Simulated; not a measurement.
**Single-point calculation, with input and output: C₂F₂Si**

C₂F₂Si, computed with HF/def2-SVP, RHF.

The geometry was optimised with wB97X-V/def2-SVP.

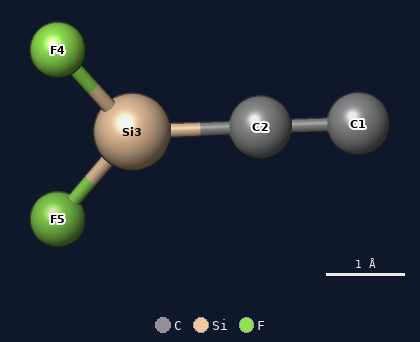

Fig. 1: The structure as given in the input (ball-and-stick view, seen at a tilt; atoms are numbered from 1 in the order of the input).

Input:
```yaml
crystal:
  periodic: [false, false, false]
  atoms:
    - {symbol: C, position_ang: [-0.491088, -2.460178, 0.615915]}
    - {symbol: C, position_ang: [-0.120796, -1.261103, 0.411778]}
    - {symbol: Si, position_ang: [0.366504, 0.308960, 0.146415]}
    - {symbol: F, position_ang: [1.397787, 0.830721, -0.943355]}
    - {symbol: F, position_ang: [-0.098507, 1.611399, 0.927947]}
basis:
  gaussian: {orbitals: def2-SVP}
hamiltonian: {xc: hf}
```

Launch command:
```bash
dft run run.yaml --threads 1 --pin off --max-ram 3480MiB --events-out events.jsonl --progress --plain --runs-dir runs
```

The program's output:
```
Functional definition: HF
  name "HF"
  exchange = exact_x
  correlation = 0
714 factors; integrals over basis functions are off by at most 8.0e-4 eV
mean field evaluation 1: about -15320.9390 eV, gradient 3.9e1 eV
mean field evaluation 2: about -15321.2034 eV, gradient 3.8e1 eV
mean field evaluation 4: about -15324.8087 eV, gradient 3.6e0 eV
mean field evaluation 8: about -15324.8973 eV, gradient 5.0e-1 eV
mean field -15324.90086342 eV, -563.1797191398 hartree, gradient 4.2e-5 eV, S^2 0.000000; 0 other end points of the search recorded, 0 dependent functions left out
reference -15324.90086342 eV, -563.1797191398 hartree; 22, 22 occupied and 52, 52 virtual orbitals, 714 factors
Total energy: -15324.90086342 eV, -563.1797191398 hartree
```

Key numbers:

- outcome: converged
- total energy: −563.179719 hartree
- basis functions: 74
- SCF solution under orbital rotations: stable
- hardware: 1 thread of Arm Neoverse V1, 24 GiB of memory available, shared host
- peak memory: 0.094 GiB

Cost: the run behind this (5 atoms in its input) took 0.46 s of wall time on one thread of Arm Neoverse V1. The machine was shared, and the program was a development build.
